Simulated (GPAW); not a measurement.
# Where the electrons go in AgI

AgI (space group P6₃mc, No. 186), with a = 4.698 Å and c = 7.681 Å. The map shows the electron density less that of free, spherical, neutral atoms set at the same places, in a plane through an I atom and its nearest Ag neighbour. It comes from a PBE density from GPAW (a 450 eV cutoff and 5 × 5 × 3 k-points). The geometry is the one relaxed with PBE. Green marks more electrons than in the free atoms, pink fewer; grey discs hide the 0.65 Å about each nucleus in or near the plane.

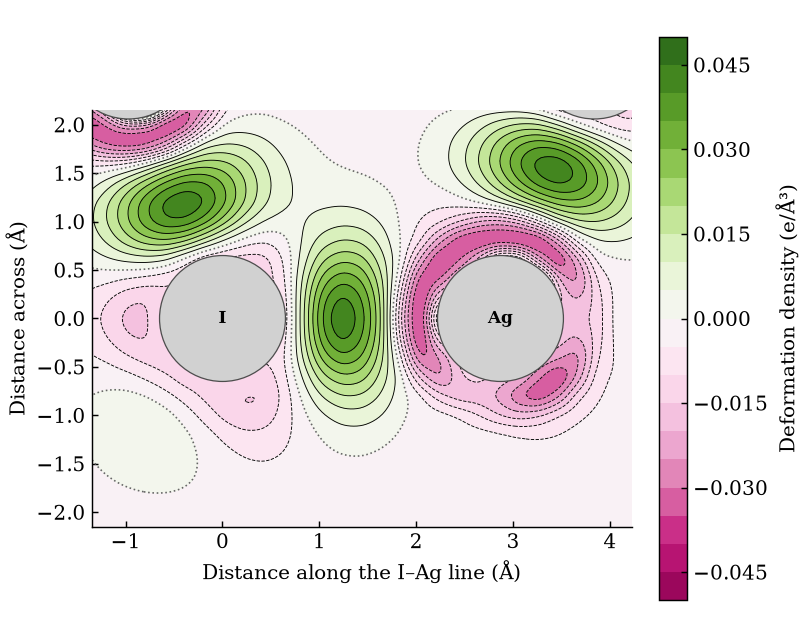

I and Ag are 2.87 Å apart. Halfway between them the deformation density is 0.038 e/Å³. Counted over the region closer to an atom than to any other, the charges are I −0.10 e and Ag +0.10 e (positive where electrons were lost). The structure is taken as given: this run doesn't tell whether it is the form that the compound takes at room conditions.

Values given without a source come from calculations.

Run time: 14 s on 4 MPI ranks of Arm Neoverse N1, shared host (GPAW, SCF and density, PBE, AgI, 4 atoms, k-mesh 5×5×3, cutoff 450 eV).
